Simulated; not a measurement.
# An extra electron or hole in a frame of ionic liquid BMIM+ FSI- from 400 K (170 atoms), part 3 of 5

Aim: add and remove one electron in a frame of ionic liquid BMIM+ FSI- from 400 K (170 atoms), with atoms held and relaxed, and read trapping energy and localisation.

Kohn-Sham DFT, PBE+D3(BJ), PAW (set soft_2), plane waves.

The cell: 40 C, 15 N, 75 H, 10 S, 20 O and 10 F. The network of contacts between molecules at the start is that of the classical potential that made the cell. Sampling is at Γ alone, for a cell whose shortest periodic width is 13 Å. The liquid is relaxed first.

So far. Step 2 (Single point at the start): The r.m.s. force at the start is 1.2 eV/Å. Step 3 (Relaxation): The relaxation converged after 87 steps, 11.8 eV below its start, with a largest force component of 0.056 eV/Å.

### 4. Single point at the relaxed geometry

The electronic structure is read at the final geometry, in a run of its own.

input.yaml reads:

```yaml
crystal:
  lattice:
    - [12.51389, 0.0, 0.0]
    - [0.0, 12.51389, 0.0]
    - [0.0, 0.0, 12.51389]
  atoms:
    - { symbol: C, position: [0.26153, 0.07861, 0.22043] }
    - { symbol: C, position: [0.21126, 0.15485, 0.30151] }
    - { symbol: C, position: [0.15909, 0.25337, 0.25085] }
    - { symbol: C, position: [0.06789, 0.22244, 0.17621] }
    - { symbol: "N", position: [0.02032, 0.31541, 0.12257] }
    - { symbol: C, position: [0.07218, 0.38279, 0.05205] }
    [... 158 atom lines left out ...]
    - { symbol: O, position: [0.34236, 0.35474, 0.06878] }
    - { symbol: F, position: [0.35322, 0.54775, 0.07225] }
    - { symbol: S, position: [0.34353, 0.46003, 0.82734] }
    - { symbol: O, position: [0.38774, 0.43245, 0.7246] }
    - { symbol: O, position: [0.24046, 0.41774, 0.85784] }
    - { symbol: F, position: [0.32442, 0.5872, 0.82121] }
kpoints:
  mp_grid: { grid: [1, 1, 1] }
hamiltonian:
  xc: pbe
  dispersion: d3bj
scf:
  occupations: { method: fixed }
output:
  forces: true
  stress: true
  populations: intrinsic
  dos:
    method: { smearing: { sigma: 0.1 } }
    de: 0.1
    projected: { site_lists: { C: [C], F: [F], H: [H], "N": ["N"], O: [O] } }
  eigenvalues: true
  write_density: true
  write_potential: true
  volumetric_format: npy
  elf: true
```

Command:

```bash
dft run input.yaml --threads 4 --pin off --max-ram 8192MiB --backend cpu --events-out ev --progress --plain --runs-dir out
```

Numbers of over 12 decimals in the logs are rounded to 6 here.

What it wrote:

```text
[...]
Crystal: 170 atoms, lattice volume = 1959.643 Å³
Basis set: ecut = 420 eV, 38401 PW (Γ), exchange–correlation on 180×180×180 points (8 copies of the dense FFT grid, shifted against one another)
Bands: 450, of which v1, the nominal top of the filled ones, is band 280 counted from 1 (279 counted from 0)
Symmetry: 1 space group operations
[...]
k-points: 1
[...]
SCF iter   1: F=—  HF=-45444.892660 eV  |F-HF|=—  |Δ(HF+E_count)|=         —  Δρ=5.60e-3  dr2=1.14e0  ethr=1.77e-3  ⟨swp⟩=4.0  Hψ=1713  notcnv=0  defer=165
[...]
SCF iter  11: F=-45444.490495 eV  HF=-45444.490495 eV  |F-HF|=5.86e-9  |Δ(HF+E_count)|=  4.95e-10  Δρ=9.43e-7  dr2=1.75e-8  ethr=1.79e-11  ⟨swp⟩=20.0  Hψ=4204  notcnv=0
SCF 1 converged in 11 iterations: F = -45444.490495 eV  dr2 = 1.75e-8
[...]
WARN: The input density's exchange-correlation potential varies sharply where the density is thin. Do not read a vacuum level from v_tot or v_xc, or from such a field of the output density. On a cell that repeats whose density bears no net charge and no dipole along the vacuum's axis use v_es (v_loc + v_h of the components); [...]
SCF converged after 11 iterations
Free energy (F): -45444.490495 eV
[...]
Internal energy: -45444.490495 eV  (E = F + TS)
E sigma→0 (E₀):  -45444.490495 eV
Fermi energy:    -0.601770 eV
[...]
--- Forces (eV/Å), atoms counted from 1 ---
  atom   1  C      0.00124546     0.00139083     0.00090269
  atom   2  C     -0.00769033    -0.00100974    -0.00504385
  atom   3  C      0.00368079    -0.00092604     0.00571778
  atom   4  C     -0.00918960     0.00119794    -0.00238154
  atom   5  N      0.00708461    -0.00543525     0.00213843
  atom   6  C     -0.00087530    -0.00197803     0.00137551
  atom   7  C     -0.00254791    -0.00068009    -0.00369371
  atom   8  N     -0.00020568     0.00225987     0.00268205
  atom   9  C     -0.00349245     0.00138721     0.00336543
  atom  10  C      0.00110813     0.00509344    -0.00657563
  atom  11  H      0.00013415     0.00043478    -0.00057609
  atom  12  H     -0.00036372     0.00096966     0.00002175
  atom  13  H     -0.00138260    -0.00271049     0.00150129
  atom  14  H      0.00258758     0.00110186    -0.00085104
[...]
atom 169  O      0.00410905     0.00265309    -0.00195616
  atom 170  F     -0.00017096    -0.00337143    -0.00121245
  max |Σ_I F_I| component: 9.19e-5 eV/Å
--- Stress (GPa, compression-positive) ---
       -0.341330       0.030631      -0.013770
        0.030631      -0.263405      -0.009965
       -0.013770      -0.009964      -0.352591
  P = ⅓ Tr σ = -0.3191 GPa (-3.191 kbar)
--- Band table (eV) ---
[...]
--- intrinsic populations: 170 sites ---
  site symbol       q [e]
     0      C      4.5070
     1      C      4.3115
     2      C      4.3331
[...]
169      F      7.4855
  spilling = -0.000000 (of n_electrons = 560.000000)
```

Wall time 45 s (4 threads of Arm Neoverse V1, shared host); peak memory 2.8 GiB; 2.9 min of CPU time.

The program notes that the exchange-correlation potential is rough where the density is thin.

Numbers from this run:

```
free energy                                      : -45444.4905 eV
free energy per atom                             : -267.3205 eV/atom
SCF cycles                                       : 11
pressure                                         : -0.3191 GPa
r.m.s. force component                           : 0.00599 eV/Å
longest force                                    : 0.06252 eV/Å
Fermi energy                                     : -0.6018 eV
gap (highest filled to lowest empty level) : 4.438 eV
```

Intrinsic-atomic-orbital charges by element and coordination:

```csv
element,coordination,atoms,mean charge (e),spread,least,most
C,all,40,-0.254,0.166,-0.527,0.025
C,3,15,-0.0736,0.0655,-0.134,0.025
C,4,25,-0.361,0.102,-0.527,-0.216
F,all,10,-0.496,0.0109,-0.513,-0.481
H,all,75,0.194,0.0259,0.134,0.241
N,all,15,-0.349,0.503,-1.07,0.0174
N,2,5,-1.06,0.0069,-1.07,-1.05
N,3,10,0.0069,0.007,-0.0042,0.0174
O,all,20,-0.879,0.0071,-0.893,-0.861
S,all,10,2.34,0.0046,2.33,2.34
```

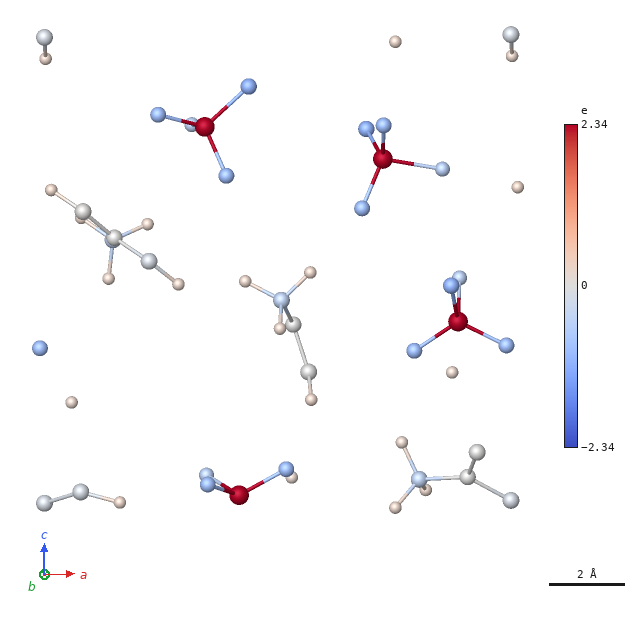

Atoms coloured by intrinsic-atomic-orbital charge. Drawn is a slice 4 Å thick, seen along the normal of the ac plane. Bonds to atoms that aren't drawn are left out.

States in the cell by windows of 1 eV, zero at the Fermi level; the larger projections on atomic orbitals stand beside the total:

```csv
from (eV),to (eV),total,C p,O p,H s,F p,N p,C s
-18,-17,10.7,2.7,0.0,0.3,0.0,0.1,1.6
-17,-16,9.0,0.0,0.0,0.0,0.0,0.3,0.0
-16,-15,0.0,0.0,0.0,0.0,0.0,0.0,0.0
-15,-14,8.0,0.8,0.0,1.2,0.0,1.5,4.2
-14,-13,12.0,0.9,0.0,1.7,0.0,2.4,6.7
-13,-12,10.0,0.8,0.0,1.8,0.0,2.3,4.8
-12,-11,18.2,1.1,0.3,2.3,0.8,3.5,4.8
-11,-10,11.1,2.3,0.1,1.6,0.2,2.5,3.0
-10,-9,17.1,4.4,0.3,2.5,1.4,3.0,3.3
-9,-8,24.9,5.4,1.0,3.7,4.4,1.5,3.8
-8,-7,18.8,5.0,0.7,3.4,2.6,1.9,2.3
-7,-6,29.5,5.0,7.9,1.2,2.6,4.9,0.2
-6,-5,59.5,20.8,8.3,8.8,4.8,7.8,1.4
-5,-4,54.6,18.4,5.6,6.9,16.7,3.7,0.3
-4,-3,53.8,17.0,11.0,7.0,12.6,3.1,0.2
-3,-2,56.0,14.1,22.8,6.3,4.5,4.9,0.2
-2,-1,60.9,16.8,24.0,9.6,2.7,6.2,0.2
-1,0,34.6,10.2,12.9,0.6,1.1,8.7,0.0
0,1,0.9,0.0,0.4,0.0,0.0,0.4,0.0
1,4,0.0,0.0,0.0,0.0,0.0,0.0,0.0
4,5,10.0,5.4,0.0,0.5,0.0,3.5,0.1
```

With fixed occupations the program's Fermi level is the highest filled level; weight inside the gap is the broadening of levels at its edges.

Between -26 and -18 eV lie 70 more states.

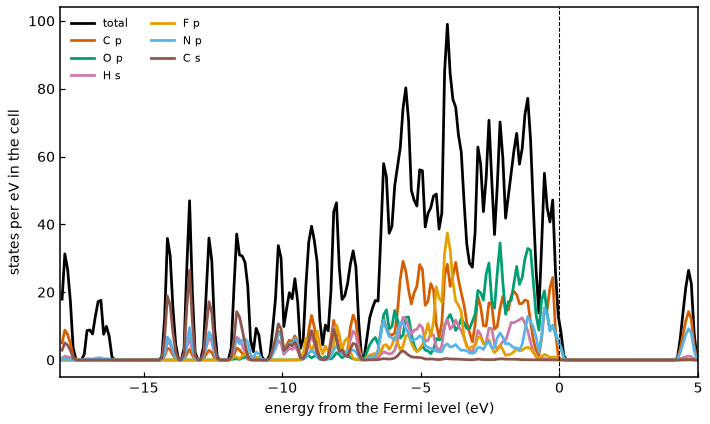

Total and projected density of states, with the broadening of the input.

Not all projections were asked for or kept, so they needn't add up to the total.

The levels nearest the highest filled one (over half full), pooled over k-points and spins:

```csv
level less the highest filled one (eV),occupation
-0.291,2
-0.271,2
-0.248,2
-0.223,2
-0.163,2
0,2
4.44,0
4.58,0
4.63,0
4.72,0
4.77,0
5.19,0
```

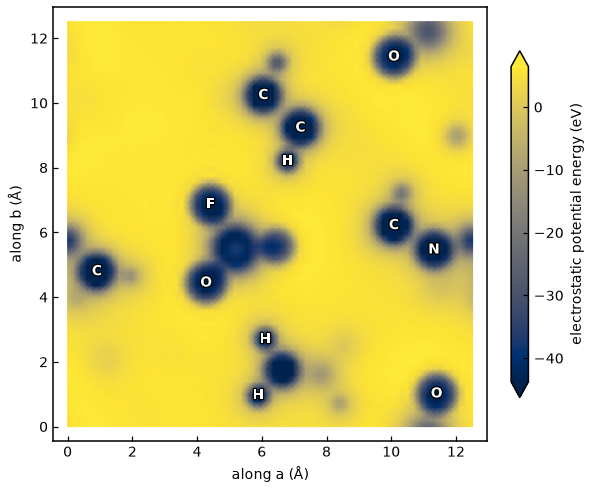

Electrostatic potential energy in the ab plane at fractional z = 0.061, with atoms of C and N and H and O and F within 0.2 Å of it. With pseudopotentials it is smooth inside the atoms' cores, unlike the true potential.

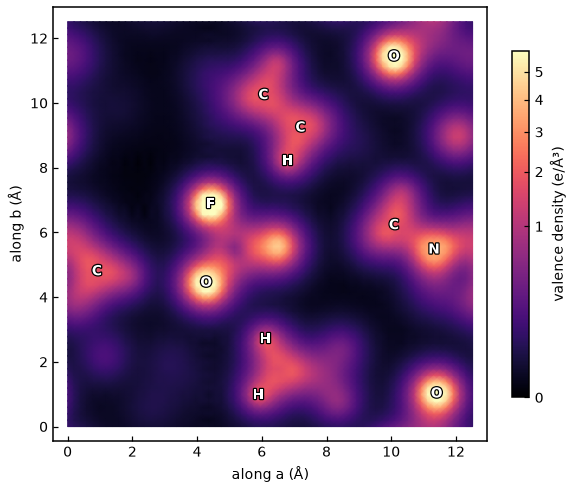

Valence density in the ab plane at fractional z = 0.061, with atoms of C and N and H and O and F within 0.2 Å of it. It is the smooth field of the valence electrons, not physical close to the nuclei. The colour scale is stretched toward low values.

Filled and empty levels are parted by 4.44 eV (at Γ alone); a semilocal functional tends to put such gaps too low. In a disordered cell it changes from sample to sample and from frame to frame. Mean intrinsic-atomic-orbital charges: C -0.25, F -0.50, H +0.19, N -0.35, O -0.88, S +2.34 e. The largest share in the top eV of filled states is O p (38 % of the projected weight), and in the lowest eV of empty states C p (61 % of the projected weight).

### 5. An extra electron, atoms held

The electron count changes by one with the atoms held: a vertical process, on a uniform background, with spin and a narrow Fermi–Dirac smearing. Its energy against the neutral cell hangs on the program's zero of potential.

input.yaml reads:

```yaml
crystal:
  lattice:
    - [12.51389, 0.0, 0.0]
    - [0.0, 12.51389, 0.0]
    - [0.0, 0.0, 12.51389]
  atoms:
    [... the 170 atom lines of step 4 ...]
total_charge: -1
kpoints:
  mp_grid: { grid: [1, 1, 1] }
hamiltonian:
  xc: pbe
  dispersion: d3bj
scf:
  occupations: { method: fermi_dirac, width: 0.01 }
  lower_state_search: "off"
output:
  forces: true
  stress: true
  populations: intrinsic
  dos:
    method: { smearing: { sigma: 0.15 } }
    de: 0.1
    projected: { site_lists: { C: [C], F: [F], H: [H], "N": ["N"], O: [O] } }
  eigenvalues: true
  write_density: true
  write_potential: true
  volumetric_format: npy
magnetization:
  spin_polarized: true
  initial_magnetization: 1
```

What it wrote:

```text
[...]
Crystal: 170 atoms, lattice volume = 1959.643 Å³
Basis set: ecut = 420 eV, 38401 PW (Γ), exchange–correlation on 180×180×180 points (8 copies of the dense FFT grid, shifted against one another)
Bands: 451, of which v1, the nominal top of the filled ones, is band 281 counted from 1 (280 counted from 0)
Symmetry: 1 space group operations
[...]
k-points: 1
[...]
Starting moments: Σ|m| = 1 μB on 170 of 170 sites
[...]
SCF iter   1: F=—  HF=-45533.083346 eV  |F-HF|=—  |Δ(HF+E_count)|=         —  Δρ=6.14e-2 (↑6.14e-2 ↓6.14e-2)  dr2=2.95e2  dr2_m=1.32e-1  M=1.000 μB ∫|m|=1.038 μB  β_m=1.00  ethr=3.10e-3  ⟨swp⟩=5.0  Hψ=3742  notcnv=0  defer=274
[...]
spin=Collinear: Resta preconditioning applied to the charge; magnetization (m = ρ↑ − ρ↓) channel mixes plain (no charge-response kernel on spin).
SCF iter   2: F=—  HF=-45468.480629 eV  |F-HF|=—  |Δ(HF+E_count)|=         —  Δρ=3.50e-2 (↑3.50e-2 ↓3.42e-2)  dr2=8.98e1  dr2_m=2.89e-1  M=0.943 μB ∫|m|=1.139 μB  β_m=0.30  ethr=3.10e-3  ⟨swp⟩=2.5  Hψ=1614  notcnv=0  defer=327
[...]
SCF iter  16: F=—  HF=-45440.604416 eV  |F-HF|=—  |Δ(HF+E_count)|=   2.81e-1  Δρ=3.72e-3 (↑3.72e-3 ↓1.34e-3)  dr2=1.42e0  dr2_m=3.51e-2  M=0.999 μB ∫|m|=1.138 μB  β_m=0.30  ethr=3.72e-4  ⟨swp⟩=6.5  Hψ=2558  notcnv=0  defer=330
[...]
spin-set hold released at iteration 16 (site moments' squared step at or under half its running peak, from the soft ceiling on): the magnetisation degrees of freedom join the quasi-Newton model from the next iteration; the mixer history was flushed
SCF iter  17: F=—  HF=-45440.532799 eV  |F-HF|=—  |Δ(HF+E_count)|=   7.16e-2  Δρ=4.64e-3 (↑4.64e-3 ↓8.63e-4)  dr2=1.11e0  dr2_m=1.01e-1  M=0.998 μB ∫|m|=1.161 μB  β_m=0.25  ethr=2.54e-4  ⟨swp⟩=4.0  Hψ=1531  notcnv=0  defer=331
SCF iter  18: F=—  HF=-45440.466129 eV  |F-HF|=—  |Δ(HF+E_count)|=   6.67e-2  Δρ=4.02e-3 (↑4.02e-3 ↓7.70e-4)  dr2=7.62e-1  dr2_m=9.02e-2  M=0.992 μB ∫|m|=1.149 μB  β_m=0.22  ethr=1.99e-4  ⟨swp⟩=4.5  Hψ=844  notcnv=0  defer=326
[...]
SCF iter  36: F=-45440.459246 eV  HF=-45440.459246 eV  |F-HF|=1.54e-8  |Δ(HF+E_count)|=   2.39e-9  Δρ=5.96e-7 (↑5.96e-7 ↓1.44e-7)  dr2=1.94e-8  dr2_m=1.82e-9  M=1.000 μB ∫|m|=1.116 μB  β_m=0.32  ethr=4.14e-12  ⟨swp⟩=6.0  Hψ=3934  notcnv=0
SCF iter  37: F=-45440.459246 eV  HF=-45440.459246 eV  |F-HF|=8.44e-10  |Δ(HF+E_count)|=    0.00e0  Δρ=1.65e-7 (↑1.65e-7 ↓7.44e-8)  dr2=1.35e-9  dr2_m=1.73e-10  M=1.000 μB ∫|m|=1.116 μB  ethr=3.46e-12  ⟨swp⟩=5.0  Hψ=3557  notcnv=0
SCF 1 converged in 37 iterations: F = -45440.459246 eV  dr2 = 1.35e-9
[...]
SCF converged after 37 iterations
Magnetization: 1.0000 μB (281.0000 up, 280.0000 down)
Absolute magnetization: 1.1171 μB (∫|ρ↑−ρ↓|, with the PAW one-centre terms)
[...]
Per-site moments (μB) at R_I (Å): [(5.340855375485813e-5, 0.451701), (3.674974623359446e-5, 0.453600), (0.000437943, 0.453195), (-0.000311823, 0.451970), (0.013724, 0.552515), [...]
Free energy (F): -45440.459246 eV
[...]
Internal energy: -45440.453929 eV  (E = F + TS)
E sigma→0 (E₀):  -45440.456587 eV
Entropy (-TS):   -0.005317 eV (-0.031 meV/atom)
Fermi energy:    4.173551 eV
[...]
Σ components = -45440.459246   (vs F -45440.459246, Δ=0.00e0)
--- Forces (eV/Å), atoms counted from 1 ---
  atom   1  C      0.00237164    -0.00249151     0.00184609
  atom   2  C     -0.00050313     0.01843826     0.00955462
  atom   3  C     -0.00701555    -0.03083856     0.01138845
  atom   4  C     -0.04745463     0.11959421    -0.07376721
[...]
atom 170  F     -0.01452746     0.09323202    -0.00210691
  max |Σ_I F_I| component: 1.35e-5 eV/Å
--- Stress (GPa, compression-positive) ---
       -0.244456      -0.021365      -0.060082
       -0.021365      -0.018983      -0.028928
       -0.060082      -0.028928      -0.116964
  P = ⅓ Tr σ = -0.1268 GPa (-1.268 kbar)
--- Band table (eV) ---
[...]
--- intrinsic populations: 170 sites ---
  site symbol       q [e]    m [muB]
     0      C      4.5093     0.0003
     1      C      4.3140     0.0002
     2      C      4.3355     0.0014
[...]
169      F      7.4887     0.0004
  spilling = 0.000000 (of n_electrons = 561.000000)
```

It took 3.3 min on 4 threads; peak memory 4.8 GiB; 13 min of CPU time.

An extra electron, atoms held: the energy stands 4.03 eV above that of the reference, with a moment of 1.00 μB.

The levels nearest the highest filled one (over half full), pooled over k-points and spins:

```csv
level less the highest filled one (eV),occupation
-4.77,1
-4.75,1
-4.63,1
0,0.929
0.0522,0.066
0.0783,0.005
0.153,0
0.170,0
```

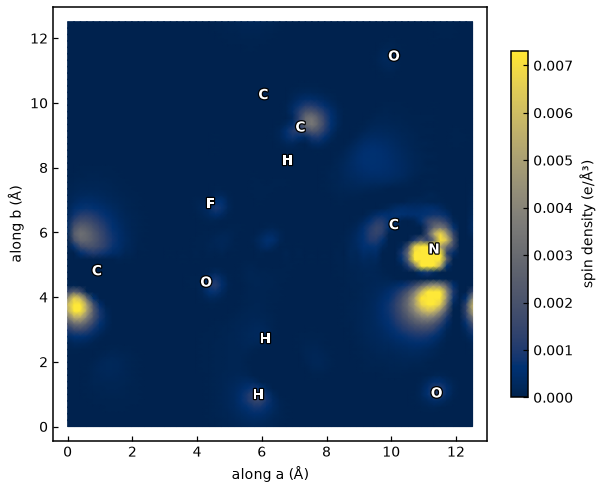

Spin density in the ab plane at fractional z = 0.061, with atoms of C and N and H and O and F within 0.2 Å of it.

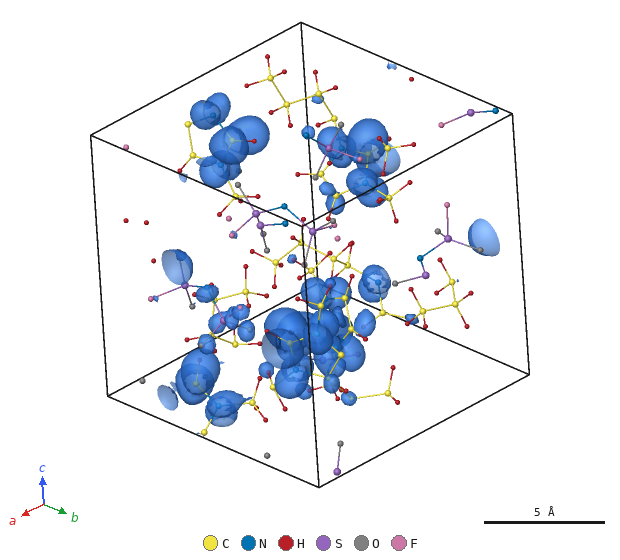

Surface of spin density = 0.003 e/Å³, which holds about 70 % of the integral of its size. Bonds to atoms that aren't drawn are left out.

[end of part 3 of 5]

[Logs are printed without paths, hosts, clocks, repeated set-up lines and the standing remarks that a program may print on its own settings, such as how far it seeks lower states.]

[Hosts, paths, dates, database ids (printed as entryN), source tags and the programs' standing remarks are cut or masked in the printed files.]
